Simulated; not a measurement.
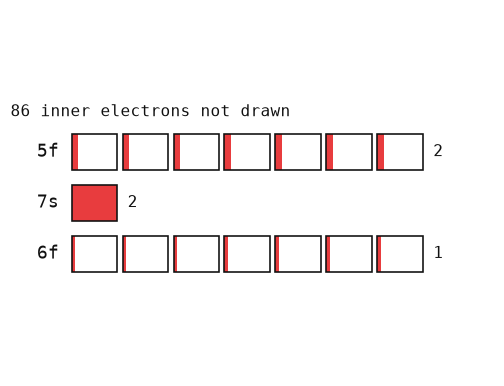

*The outer shells as the input fills them: a box for each of the 2l + 1 orbitals, shaded by the share of the shell that is filled, with the electron count at the right.*

# Run report: Pa, atomic calculation

Pa, configuration [Rn] 5f2 7s2 6f1. Level asked for: Dirac Kohn-Sham, BLYP, spin-unpolarised, spherical densities, finite nucleus (a radial solver).

**The input**
```
Z 91
configuration [Rn] 5f2 7s2 6f1
relativity Dirac
functional b88,lyp
spin unpolarised
j_filling energy
nucleus finite rms 5.6995 fm
c 137.035999084
```

Energies in input and log are in hartree, lengths in bohr (the nuclear radius in fm).

**The program's output**
```
1s1/2   1   2.0000       -4139.55971710
2s1/2   1   2.0000        -770.11478420
2p1/2   1   2.0000        -743.08832799
2p3/2   1   4.0000        -609.84032098
3s1/2   1   2.0000        -193.77040344
3p1/2   1   2.0000        -181.31985579
3p3/2   1   4.0000        -150.71190945
3d3/2   1   4.0000        -130.63248375
3d5/2   1   6.0000        -124.38411709
4s1/2   1   2.0000         -49.11069844
4p1/2   1   2.0000         -43.48935416
4p3/2   1   4.0000         -35.55484236
4d3/2   1   4.0000         -26.50204208
4d5/2   1   6.0000         -25.03806386
4f5/2   1   6.0000         -13.15095064
4f7/2   1   8.0000         -12.77362075
5s1/2   1   2.0000         -10.94396044
5p1/2   1   2.0000          -8.77794240
5p3/2   1   4.0000          -6.93007275
5d3/2   1   4.0000          -3.74926169
5d5/2   1   6.0000          -3.47708424
5f5/2   1   2.0000          -0.28129107
5f7/2   1   0.0000          -0.29530484
6s1/2   1   2.0000          -1.85680207
6p1/2   1   2.0000          -1.23581666
6p3/2   1   4.0000          -0.93271353
7s1/2   1   2.0000          -0.28807449
6f5/2   1   1.0000          -0.01197427
6f7/2   1   0.0000          -0.03382390
Etot -27287.533747386326
Ekin 33183.08275941991
Encl -70186.49991934902
Eh 10185.868292971883
Exc -469.984880429095
err 0.0004885248731338129
it 170
```

**What the run reported**

```tsv
quantity	value
outcome	not converged
total energy	−27287.5337 hartree
kinetic energy	33183.0828 hartree
electron–nucleus energy	−70186.4999 hartree
Hartree energy	10185.8683 hartree
exchange–correlation energy	−469.984880 hartree
SCF iterations	170
hardware	1 CPU thread, shared host
wall time	1.6 s
```

**Diagnosis**

The run did not meet its convergence test in 170 iterations, so its last values are not results. This is an excited configuration.
